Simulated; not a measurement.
## Single-point calculation, with input and output: Ca

Ca (Fd-3m, 2 atoms in the cell), computed with DFT, PBEsol, plane waves, PAW, no spin polarisation.

Figures and captions count atoms from 1; the log counts them from 0 in places.

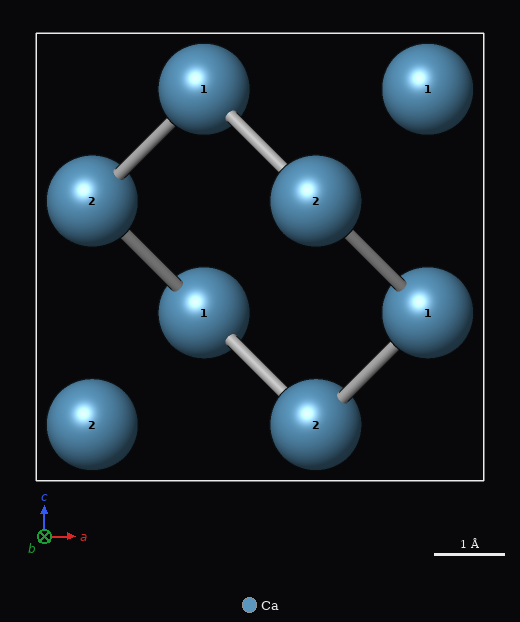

The input geometry (ball-and-stick view of the cell 4 times as large as that of the calculation, set on its symmetry axes, along the b axis; atoms are numbered from 1 in the order of the input). An atom can appear more than once, as a periodic image. Near neighbours in the periodic cell (some may lie outside the picture): Ca has 4 Ca at 2.79 Å.

The input
```yaml
crystal:
  lattice:
    - [0.0, 3.2272227234, 3.2272227234]
    - [3.2272227234, 0.0, 3.2272227234]
    - [3.2272227234, 3.2272227234, 0.0]
  atoms:
    - { symbol: Ca, position: [-0.125, -0.125, -0.125] }
    - { symbol: Ca, position: [0.125, 0.125, 0.125] }
kpoints:
  mp_grid: { grid: [9, 9, 9] }
  band_path:
    path:
      - [0.0, 0.0, 0.0]
      - [0.5, 0.0, 0.5]
      - [0.625, 0.25, 0.625]
      - [0.375, 0.375, 0.75]
      - [0.0, 0.0, 0.0]
      - [0.5, 0.5, 0.5]
      - [0.5, 0.25, 0.75]
      - [0.5, 0.0, 0.5]
    npoints: 8
scf:
  occupations: { method: cold, width: 0.01 }
  mixing: { algorithm: msr1, beta: 0.1, ndim: 8 }
hamiltonian:
  xc: pbesol
  pseudopotentials: { kind: paw }
output:
  forces: true
  stress: true
  eigenvalues: true
  populations: true
  write_density: true
  write_potential: true
  elf: true
  volumetric_format: npy
```

Launch command:
```bash
dft run input.yaml --threads 1 --pin off --max-ram 2048MiB --backend cpu --events-out ev --progress --plain --runs-dir out
```

Output
```
Engine: dft, aarch64-unknown-linux-gnu
Pseudopotentials: kind: paw
Pseudopotential: Ca, paw, valence charge 10, recommended cutoff 420 eV (normal), Ca.paw
Functional definition: PBEsol
  exchange = pbesol_x
  correlation = pbesol_c
Crystal: 2 atoms, lattice volume = 67.223 Å³
Basis set: ecut = 420 eV, 1363 PW (Γ), exchange–correlation on 64×64×64 points (8 copies of the dense FFT grid, shifted against one another)
Bands: 14, of which v1, the nominal top of the filled ones, is band 10 counted from 1 (9 counted from 0)
Symmetry: 48 space group operations
Space group: Fd-3m (ITA 227), of the structure as read, at distance tolerance 4.1e-5 Å
k-points: 35 of 729
Non-local potential: Ca, projectors of the file, l = 0: 3, l = 1: 2, l = 2: 2
PAW form: soft (Blöchl's): semilocal exchange-correlation on the pseudo side does not see the compensation charge
PAW frozen core: Ca, regenerated for the run's functional, and the local potential with it (the file was generated under x = pbe(κ = 0.804, μ = 0.2195149727645171), c = pbe(β = 0.06672455060314922))
PAW one-centre angular grid: Ca, 110 points (default); XC on 64 Gauss nodes
Initial density: superposition of atomic densities (neutral atoms: chi_scale 0, normalization atom), corrected by the library's trained network
Initial wavefunctions: pseudopotential atomic-orbital guess
Functional: x = pbesol(κ = 0.804, μ = 0.12345679012345678), c = pbesol(β = 0.046)
SCF iter   1: F=—  HF=-3584.215354 eV  |F-HF|=—  |Δ(HF+E_count)|=         —  Δρ=3.43e-3  dr2=5.36e-3  ethr=1.77e-3  ⟨swp⟩=7.1  Hψ=3197  notcnv=0
preconditioner: auto → none  [insulator: Δε(μ)=0.020 eV  Ē_g=2.234 eV  σ=0.010 eV  W_gap=0.78  n_scr=14 (ndim 8)  ℏωp=9.1 eV  f_vac=0.000  D(μ)=4.73/eV (n_scr^D=58)  ε∞_Penn≈17.4]
SCF iter   2: F=—  HF=-3584.215726 eV  |F-HF|=—  |Δ(HF+E_count)|=   3.72e-4  S|Δr|=    0.00e0  Δρ=2.99e-3  dr2=3.73e-3  ethr=2.68e-5  ⟨swp⟩=2.0  Hψ=925  notcnv=0  defer=7
SCF iter   3: F=—  HF=-3584.215073 eV  |F-HF|=—  |Δ(HF+E_count)|=   6.53e-4  S|Δr|=    0.00e0  Δρ=4.89e-4  dr2=8.47e-5  ethr=1.86e-5  ⟨swp⟩=2.1  Hψ=900  notcnv=0  defer=7
SCF iter   4: F=—  HF=-3584.215110 eV  |F-HF|=—  |Δ(HF+E_count)|=   3.65e-5  S|Δr|=    0.00e0  Δρ=2.51e-4  dr2=1.86e-5  ethr=4.23e-7  ⟨swp⟩=1.9  Hψ=539  notcnv=0  defer=7
SCF iter   5: F=—  HF=-3584.215125 eV  |F-HF|=—  |Δ(HF+E_count)|=   1.54e-5  S|Δr|=    0.00e0  Δρ=2.30e-5  dr2=2.67e-7  ethr=9.31e-8  ⟨swp⟩=2.0  Hψ=548  notcnv=0  defer=7
SCF iter   6: F=-3584.215125 eV  HF=-3584.215125 eV  |F-HF|=1.59e-9  |Δ(HF+E_count)|=   1.22e-7  S|Δr|=    0.00e0  Δρ=6.26e-6  dr2=9.61e-9  ethr=5.00e-10  ⟨swp⟩=9.3  Hψ=3266  notcnv=0
SCF 1 converged in 6 iterations: F = -3584.215125 eV  dr2 = 9.61e-9
  greatest PAW one-centre occupation: 0.996 electrons in one spin orbital (limit 2), on the Ca atom at site 1 (counted from 0), in its partial waves of l = 0
NSCF: frozen V_eff on 57 k-points
SCF converged after 6 iterations
Stability not checked: this state was not tested for a lower state beside it, because cold or Methfessel-Paxton smearing, or corrected tetrahedra, fill the levels in a way that the test cannot read (fill_not_monotonic; see scf.lower_state_search)
Free energy (F): -3584.215125 eV
Harris-Foulkes:  -3584.215125 eV  (|F-HF|=1.59e-9)
Internal energy: -3584.215073 eV  (E = F + TS)
E sigma→0 (E₀):  -3584.215108 eV
Entropy (-TS):   -0.000053 eV (-0.026 meV/atom)
Fermi energy:    6.516682 eV
--- Per-component energies (eV) ---
  E_band       = -320.477230
  E_kinetic    = 560.730751
  E_local      = -1716.837763  (includes V_loc(G=0)·N_el)
  E_nonlocal   = 131.392474
  E_hartree    = 587.333460
  E_xc         = -271.222342
  E_vxc        = -340.149154  (∫ρ·V_xc dr)
  E_paw        = -1674.073139  (= ΣΔE_a)
  E_vpaw       = -130.282523  (= ΣTr[D̂ρ^β])
  E_aug_tail   = -0.000012  (compensation charges beyond the density's cutoff)
  E_ewald      = -1201.776090
  E_core_change = 0.237589  (= ΣΔE_core)
  E_smearing   = -0.000053  (= −TS)
  E_closure    = 0.000000  (closes the sum)
  Σ components = -3584.215125   (vs F -3584.215125, Δ=0.00e0)
--- Forces (eV/Å), atoms counted from 1 ---
  atom   1  Ca    -0.00000000     0.00000000    -0.00000000
  atom   2  Ca    -0.00000000     0.00000000    -0.00000000
  max |Σ_I F_I| component: 3.70e-17 eV/Å
--- Stress (GPa, compression-positive) ---
        4.711173       0.000000      -0.000000
        0.000000       4.711173      -0.000000
       -0.000000      -0.000000       4.711173
  P = ⅓ Tr σ = 4.7112 GPa (47.112 kbar)
--- Band table (eV; the first three rows and the last of 35) ---
  k-point 0: bands = ["-35.6849", "-35.2368", "-16.9763", "-16.9763", "-16.9763", "-16.2870", "-16.2870", "-16.2870", "2.4922", "7.0237", "7.0237", "7.5554", "7.5554", "7.5554"]
  k-point 1: bands = ["-35.6750", "-35.2471", "-16.9880", "-16.9880", "-16.9783", "-16.2874", "-16.2749", "-16.2749", "2.6549", "6.9144", "6.9144", "7.5409", "7.7418", "7.7418"]
  k-point 2: bands = ["-35.6477", "-35.2756", "-17.0159", "-17.0159", "-16.9846", "-16.2873", "-16.2458", "-16.2458", "3.1230", "6.8022", "6.8022", "7.5014", "7.8486", "7.9597"]
  k-point 34: bands = ["-35.4931", "-35.4336", "-17.1697", "-17.1467", "-16.7029", "-16.5717", "-16.1162", "-16.0978", "5.4034", "5.6551", "6.7033", "7.3714", "7.7284", "8.1388"]
--- Löwdin populations: 2 sites ---
  site symbol       q [e]
     0     Ca      9.0029
     1     Ca      9.0029
  spilling = 0.099707 (of n_electrons = 20.000000)
```

File populations.tsv
```
# site	symbol	l	j	q
# orbitals = lowdin
# n_electrons = 20.000000
# spilling = 0.099707
0	Ca	0_3S	-	1.982970
0	Ca	0_4S	-	1.037634
0	Ca	1_3P	-	5.982324
1	Ca	0_3S	-	1.982970
1	Ca	0_4S	-	1.037634
1	Ca	1_3P	-	5.982324
```

File rho_z.tsv
```
# z_ang	rho[e/angstrom^3]
# format = dft-planar-average/11
# lattice	0.000000000	3.227222723	3.227222723
# lattice	3.227222723	0.000000000	3.227222723
# lattice	3.227222723	3.227222723	0.000000000
# sites	2
# site	20	-0.806805681	-0.806805681	-0.806805681
# site	20	0.806805681	0.806805681	0.806805681
0.000000	5.184393e-1
0.142624	5.227330e-1
0.285249	5.316462e-1
0.427873	5.358453e-1
0.570498	5.256607e-1
0.713122	4.945229e-1
0.855747	4.406523e-1
0.998371	3.684683e-1
1.140996	2.884257e-1
1.283620	2.134436e-1
1.426244	1.534248e-1
1.568869	1.118112e-1
1.711493	8.632072e-2
1.854118	7.212531e-2
1.996742	6.471363e-2
2.139367	6.119406e-2
2.281991	6.015983e-2
2.424616	6.119406e-2
2.567240	6.471363e-2
2.709864	7.212531e-2
2.852489	8.632072e-2
2.995113	1.118112e-1
3.137738	1.534248e-1
3.280362	2.134436e-1
3.422987	2.884257e-1
3.565611	3.684683e-1
3.708235	4.406523e-1
3.850860	4.945229e-1
3.993484	5.256607e-1
4.136109	5.358453e-1
4.278733	5.316462e-1
4.421358	5.227330e-1
```

File v_z.tsv
```
# z_ang	v_es[eV]	v_tot[eV]
# format = dft-planar-average/11
# xc	pbesol
# density_cutoff_ev	1680
# datasets	Ca=:simpson_from_first_knot:soft:shift=-396807
# lattice	0.000000000	3.227222723	3.227222723
# lattice	3.227222723	0.000000000	3.227222723
# lattice	3.227222723	3.227222723	0.000000000
# sites	2
# site	20	-0.806805681	-0.806805681	-0.806805681
# site	20	0.806805681	0.806805681	0.806805681
0.000000	-3.364162e0	-1.365162e1
0.142624	-3.291255e0	-1.353694e1
0.285249	-3.067392e0	-1.319736e1
0.427873	-2.674815e0	-1.262193e1
0.570498	-2.084621e0	-1.179931e1
0.713122	-1.270581e0	-1.072308e1
0.855747	-2.086867e-1	-9.368208e0
0.998371	1.075357e0	-7.770777e0
1.140996	2.486895e0	-6.012623e0
1.283620	3.899761e0	-4.212543e0
1.426244	5.190175e0	-2.533496e0
1.568869	6.271646e0	-1.090420e0
1.711493	7.104968e0	3.649793e-2
1.854118	7.692241e0	8.319385e-1
1.996742	8.077800e0	1.345660e0
2.139367	8.302448e0	1.579055e0
2.281991	8.376233e0	1.620641e0
2.424616	8.302448e0	1.579055e0
2.567240	8.077800e0	1.345660e0
2.709864	7.692241e0	8.319385e-1
2.852489	7.104968e0	3.649793e-2
2.995113	6.271646e0	-1.090420e0
3.137738	5.190175e0	-2.533496e0
3.280362	3.899761e0	-4.212543e0
3.422987	2.486895e0	-6.012623e0
3.565611	1.075357e0	-7.770777e0
3.708235	-2.086867e-1	-9.368208e0
3.850860	-1.270581e0	-1.072308e1
3.993484	-2.084621e0	-1.179931e1
4.136109	-2.674815e0	-1.262193e1
4.278733	-3.067392e0	-1.319736e1
4.421358	-3.291255e0	-1.353694e1
```

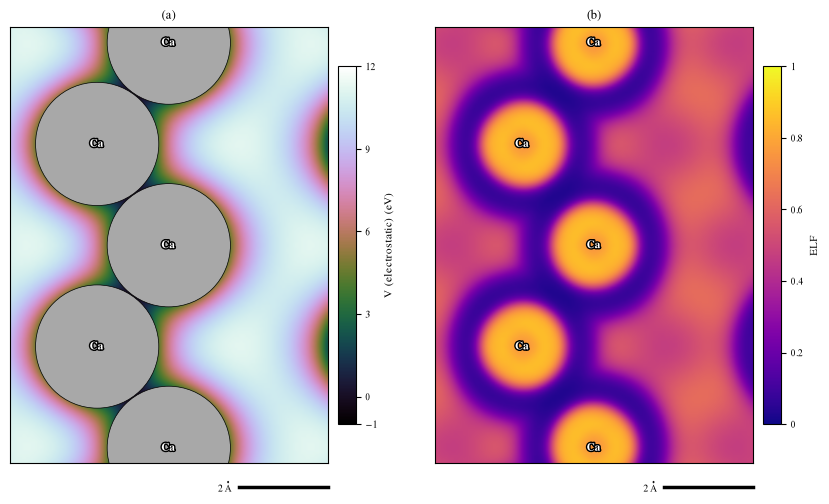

(a) electrostatic potential energy of an electron; (b) ELF on the (101) plane of the conventional cell. Grey discs, where drawn, cover atomic cores. The section cuts through Ca sites. Ca–Ca (2.79 Å): the ELF is about 0.05 at the midpoint. 5. The strong features right at Ca lie inside the PAW spheres (semicore, d or f shells) and say nothing about bonding. Outside the cores the potential energy rises away from the atoms and is highest about 2.8 Å from the nearest atoms; outside the discs it spans about 11 eV, and its zero is arbitrary. In a PAW calculation such maps are meaningful between the atoms, not at the nuclei.

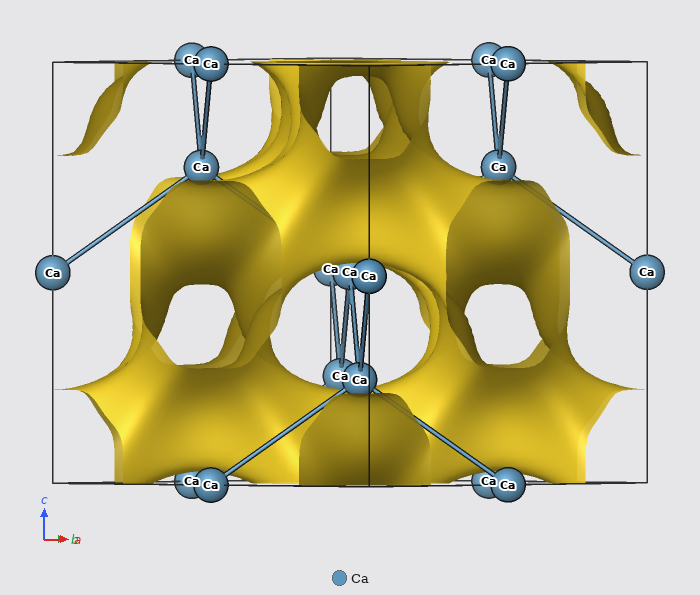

Isosurface of the ELF at 0.4 (yellow), seen at an oblique angle. Only the valence region is drawn (cores and ρ < 0.01 e/Å³ removed). Sticks mark near contacts. The outline is the cell set on symmetry axes. The ELF exceeds this value in one network that runs through the whole crystal, counted in one cell of 8 atoms.  Values along the shortest contacts: Ca–Ca (2.79 Å): the ELF is about 0.05 at the midpoint.

Results in brief

- outcome: converged
- space group (tolerance 0.01 Å): Fd-3m (227)
- electrons treated: 20
- free energy: −3584.2151 eV
- Fermi energy: 6.517 eV
- pressure: 4.71 GPa
- largest force (length of the vector): under 0.001 eV/Å
- hardware: 1 thread of Arm Neoverse V1, 112 GiB of memory available, shared host
- wall time: 3.8 s
- peak memory: 0.3 GiB

Remarks

Settings chosen away from the usual ones: scf.occupations.method = "cold", scf.occupations.width = 0.01, scf.mixing.algorithm = "msr1", scf.mixing.beta = 0.1, scf.mixing.ndim = 8.
